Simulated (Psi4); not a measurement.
# AgF (SMILES [F][Ag]): M06-2X/def2-TZVP (core potential)

What is the energy change on altering one bond length of AgF at M06-2X/def2-TZVP (core potential)? 

Program for the calculation: Psi4 1.11.

**1. The system as given**

AgF has 2 atoms, charge 0, and is taken as a singlet. As SMILES, `[F][Ag]`. The shape is that of a PBE0-D4/def2-TZVP optimisation.

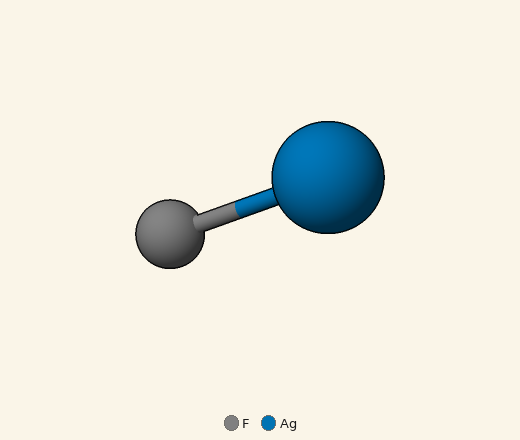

Viewed from a chosen angle; fluorine grey, silver blue.

**2. The energy at M06-2X/def2-TZVP (core potential)**

agf.inp

```
memory 1600 mb

molecule {
  0 1
  F      1.62516447    -0.63173544     0.80426744
  Ag    -1.56941755     0.51797393    -0.79651956
  units au
  symmetry c1
  no_reorient
  no_com
}

set {
  puream true
  e_convergence 1e-09
  d_convergence 1e-08
  scf_type pk
  dft_radial_points 99
  dft_spherical_points 590
}

e, wfn = energy('m06-2x/def2-TZVP', return_wfn=True)
oeprop(wfn, 'LOWDIN_CHARGES', 'QUADRUPOLE', 'MULLIKEN_CHARGES')
```

Started as:

```console
$ psi4 -n 1 agf.inp agf.out
```

agf.out:

```text
[...]
    !!!  WARNING: ECP capability is in beta. Please check occupations closely.  !!!
[...]
  Running in c1 symmetry.
[...]
  Nuclear repulsion =   45.555955623270691
[...]
  Multiplicity = 1
[...]
  Nalpha       = 14
  Nbeta        = 14
[...]
    Number of basis functions: 71
[...]
   @RKS iter   1:  -246.61487633463526   -4.84878e-01   8.33782e-03 ADIIS/DIIS
[...]
   @RKS iter  12:  -246.75375727136515   -5.05906e-12   3.76078e-09 DIIS
[...]
    Orbital Energies [Eh]
    ---------------------
    Doubly Occupied:
       1A    -25.098229     2A     -3.943330     3A     -2.511111
       4A     -2.511111     5A     -2.509366     6A     -1.152650
       7A     -0.479687     8A     -0.461697     9A     -0.461697
      10A     -0.450175    11A     -0.450175    12A     -0.364096
      13A     -0.364096    14A     -0.351983
[...]
  @RKS Final Energy:  -246.75375727136515
   => Energetics <=
    Nuclear Repulsion Energy =             45.5559556232706910
    One-Electron Energy =                -492.6205935603580315
    Two-Electron Energy =                 212.2474222864448734
    DFT Exchange-Correlation Energy =     -11.9365416207226520
    Empirical Dispersion Energy =           0.0000000000000000
    VV10 Nonlocal Energy =                  0.0000000000000000
    Total Energy =                       -246.7537572713651457
[...]
 Multipole Moments:
 ------------------------------------------------------------------------------------
     Multipole            Electronic (a.u.)      Nuclear  (a.u.)        Total (a.u.)
 ------------------------------------------------------------------------------------
 L = 1.  Multiply by 2.5417464519 to convert [e a0] to [Debye]
 Dipole X            :         13.0683582          -15.1924532           -2.1240950
 Dipole Y            :         -3.3914376            4.1558857            0.7644481
 Dipole Z            :          6.8310926           -7.8954647           -1.0643721
 Magnitude           :                                                    2.4958061
 L = 2.  Multiply by 1.3450342976 to convert [e a0^2] to [Debye ang]
 Quadrupole XX       :        -86.4600868           70.5687935          -15.8912934
 Quadrupole XY       :         24.4983962          -24.6854961           -0.1870998
[...]
  Mulliken Charges: (a.u.)
   Center  Symbol    Alpha    Beta     Spin     Total
       1     F     4.83805  4.83805  0.00000 -0.67611
       2    AG     9.16195  9.16195  0.00000  0.67611
   Total alpha = 14.00000, Total beta = 14.00000, Total charge = -0.00000
  Lowdin Charges: (a.u.)
   Center  Symbol    Alpha    Beta     Spin     Total
       1     F     4.75790  4.75790  0.00000 -0.51579
       2    AG     9.24210  9.24210  0.00000  0.51579
  Total alpha = 14.00000, Total beta = 14.00000, Total charge = -0.00000
[...]
```

It took 12 s on 1 thread of AMD EPYC 7R43 (Zen 3), shared host; peak memory 0.73 GiB.

**3. The distorted shape, same level**

job.in

```
memory 1.6 GB

molecule {
  0 1
  F      1.113589    -0.425565     0.552672
  Ag    -0.830500     0.274100    -0.421500
  symmetry c1
}

set {
  basis                def2-TZVP
  reference            rks
  puream               true
  e_convergence        1e-09
  d_convergence        1e-08
  scf_type             pk
  dft_radial_points    99
  dft_spherical_points 590
}

result, w = energy('m06-2x', return_wfn=True)
oeprop(w, 'WIBERG_LOWDIN_INDICES', 'LOWDIN_CHARGES', 'MULLIKEN_CHARGES', title='M06-2X')
```

Started as:

```console
$ psi4 -n 1 job.in job.out
```

job.out:

```text
[...]
    !!!  WARNING: ECP capability is in beta. Please check occupations closely.  !!!
[...]
  Running in c1 symmetry.
[...]
  Nuclear repulsion =   39.613589525736515
[...]
  Multiplicity = 1
[...]
  Nalpha       = 14
  Nbeta        = 14
[...]
    Number of basis functions: 71
[...]
   @RKS iter   1:  -246.59313819120666   -5.42277e-01   8.40977e-03 DIIS/ADIIS
[...]
   @RKS iter  13:  -246.74042688580195   -2.89901e-12   1.45239e-09 DIIS
[...]
    Orbital Energies [Eh]
    ---------------------
    Doubly Occupied:
       1A    -25.073259     2A     -3.959338     3A     -2.528241
       4A     -2.528241     5A     -2.523970     6A     -1.113936
       7A     -0.469460     8A     -0.468057     9A     -0.468056
      10A     -0.466601    11A     -0.466601    12A     -0.343728
      13A     -0.343728    14A     -0.342698
[...]
  @RKS Final Energy:  -246.74042688580195
   => Energetics <=
    Nuclear Repulsion Energy =             39.6135895257365149
    One-Electron Energy =                -480.7524192941674528
    Two-Electron Energy =                 206.3205328719737111
    DFT Exchange-Correlation Energy =     -11.9221299893447394
    Empirical Dispersion Energy =           0.0000000000000000
    VV10 Nonlocal Energy =                  0.0000000000000000
    Total Energy =                       -246.7404268858019520
[...]
 Multipole Moments:
 ------------------------------------------------------------------------------------
     Multipole            Electronic (a.u.)      Nuclear  (a.u.)        Total (a.u.)
 ------------------------------------------------------------------------------------
 L = 1.  Multiply by 2.5417464519 to convert [e a0] to [Debye]
 Dipole X            :          0.0000000            0.0000000            0.0000000
 Dipole Y            :         -0.0000000           -0.0000000           -0.0000000
 Dipole Z            :        -23.6349653           20.6117982           -3.0231672
 Magnitude           :                                                    3.0231672
[...]
  Mulliken Charges: (a.u.)
   Center  Symbol    Alpha    Beta     Spin     Total
       1     F     4.83528  4.83528  0.00000 -0.67055
       2    AG     9.16472  9.16472  0.00000  0.67055
   Total alpha = 14.00000, Total beta = 14.00000, Total charge = -0.00000
  Lowdin Charges: (a.u.)
   Center  Symbol    Alpha    Beta     Spin     Total
       1     F     4.79119  4.79119  0.00000 -0.58239
       2    AG     9.20881  9.20881  0.00000  0.58239
  Total alpha = 14.00000, Total beta = 14.00000, Total charge = -0.00000
[...]
```

Wall time 13 s (1 thread of AMD EPYC 7R43 (Zen 3), shared host); peak memory 0.71 GiB.

**4. Results**

At M06-2X/def2-TZVP (core potential):

```
                                                          quantity          value
                                         first shape: total energy  -246.75376 Eh
                                        first shape: dipole moment         6.34 D
                                          first shape: HOMO energy       -9.58 eV
                                          first shape: LUMO energy       -2.54 eV
                                        first shape: HOMO–LUMO gap        7.04 eV
                                     distorted shape: total energy  -246.74043 Eh
                                    distorted shape: dipole moment         7.68 D
                                      distorted shape: HOMO energy       -9.33 eV
                                      distorted shape: LUMO energy       -2.98 eV
                                    distorted shape: HOMO–LUMO gap        6.34 eV
energy change with the F1–Ag2 bond stretched from 1.986 to 2.284 Å       0.363 eV
```

In words: With the F1–Ag2 bond stretched from 1.986 to 2.284 Å the energy rises by 0.36 eV (8.4 kcal/mol). The first shape isn't relaxed at this level, so the change isn't measured from a minimum.
